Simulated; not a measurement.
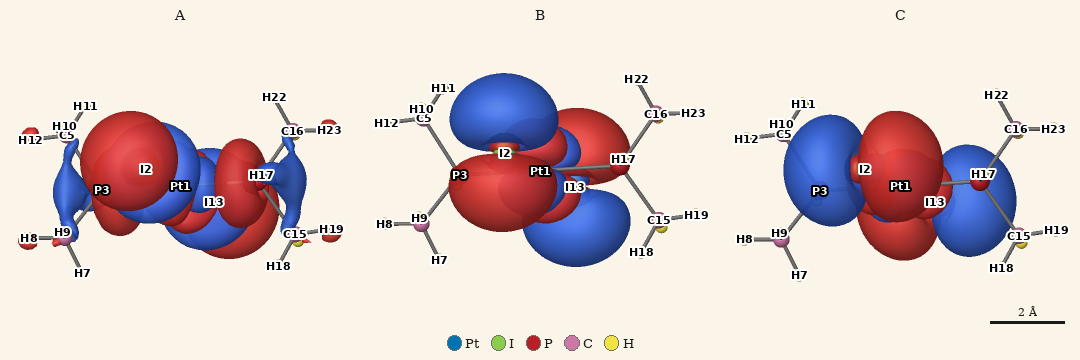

Figure. C4H14I2P2Pt. Three frontier orbitals at ±0.06 Å⁻³ᐟ² (blue and red are the two phases), in no order.

Geometry: r2SCAN-D4/def2-SVP; core potentials replace the inner electrons of Pt and I.

Theory: RKS PBE0-D4/def2-TZVP.

```json
{"atom": "Pt", "x (Å)": "-0.0033", "y (Å)": "0.0007", "z (Å)": "0.0344"}
{"atom": "I", "x (Å)": "2.6423", "y (Å)": "-0.2441", "z (Å)": "0.1473"}
{"atom": "P", "x (Å)": "0.2346", "y (Å)": "2.3015", "z (Å)": "0.0325"}
{"atom": "C", "x (Å)": "1.0420", "y (Å)": "3.0145", "z (Å)": "1.5091"}
{"atom": "C", "x (Å)": "1.1382", "y (Å)": "2.9930", "z (Å)": "-1.3976"}
{"atom": "H", "x (Å)": "-0.9972", "y (Å)": "3.0060", "z (Å)": "-0.0129"}
{"atom": "H", "x (Å)": "0.4694", "y (Å)": "2.7285", "z (Å)": "2.4036"}
{"atom": "H", "x (Å)": "1.0951", "y (Å)": "4.1120", "z (Å)": "1.4395"}
{"atom": "H", "x (Å)": "2.0538", "y (Å)": "2.5900", "z (Å)": "1.5913"}
{"atom": "H", "x (Å)": "2.1521", "y (Å)": "2.5654", "z (Å)": "-1.4076"}
{"atom": "H", "x (Å)": "0.6242", "y (Å)": "2.6961", "z (Å)": "-2.3236"}
{"atom": "H", "x (Å)": "1.1900", "y (Å)": "4.0912", "z (Å)": "-1.3394"}
{"atom": "I", "x (Å)": "-2.6468", "y (Å)": "0.2458", "z (Å)": "-0.1098"}
{"atom": "P", "x (Å)": "-0.2391", "y (Å)": "-2.3003", "z (Å)": "0.0199"}
{"atom": "C", "x (Å)": "-1.2408", "y (Å)": "-3.0191", "z (Å)": "1.3693"}
{"atom": "C", "x (Å)": "-0.9360", "y (Å)": "-2.9898", "z (Å)": "-1.5225"}
{"atom": "H", "x (Å)": "0.9886", "y (Å)": "-3.0024", "z (Å)": "0.1439"}
{"atom": "H", "x (Å)": "-0.8023", "y (Å)": "-2.7292", "z (Å)": "2.3355"}
{"atom": "H", "x (Å)": "-1.2742", "y (Å)": "-4.1169", "z (Å)": "1.2930"}
{"atom": "H", "x (Å)": "-2.2573", "y (Å)": "-2.6026", "z (Å)": "1.3084"}
{"atom": "H", "x (Å)": "-1.9377", "y (Å)": "-2.5595", "z (Å)": "-1.6726"}
{"atom": "H", "x (Å)": "-0.2973", "y (Å)": "-2.6930", "z (Å)": "-2.3674"}
{"atom": "H", "x (Å)": "-0.9986", "y (Å)": "-4.0879", "z (Å)": "-1.4742"}
```

Order the three orbitals by energy and name them.

Answer. C is the HOMO−1 (−6.35 eV). It lies mainly on I13 (about 40 %), I2 (about 40 %) and Pt1 (about 15 %); largely a combination of lone pairs on I13 and I2. B is the HOMO (−6.04 eV). It lies mainly on I13 (about 35 %), I2 (about 35 %) and Pt1 (about 25 %); largely a combination of lone pairs on I13 and I2. A is the LUMO (−1.72 eV). Its weight (Hirshfeld) is mainly on Pt1 (about 35 %), I13 (about 25 %) and I2 (about 25 %).

What is the HOMO–LUMO gap?

Answer. 4.32 eV between the orbital energies.

The PBE0-D4/def2-TZVP single point behind this (23 atoms in its input) needed 18 s of wall time on 6 threads of Intel Xeon at 2.7 GHz. The command was `dft run in.yaml --threads 6 --pin off --events-out ev --progress --plain --max-ram 7833MiB`. The host was shared with other jobs. The program was a development build.
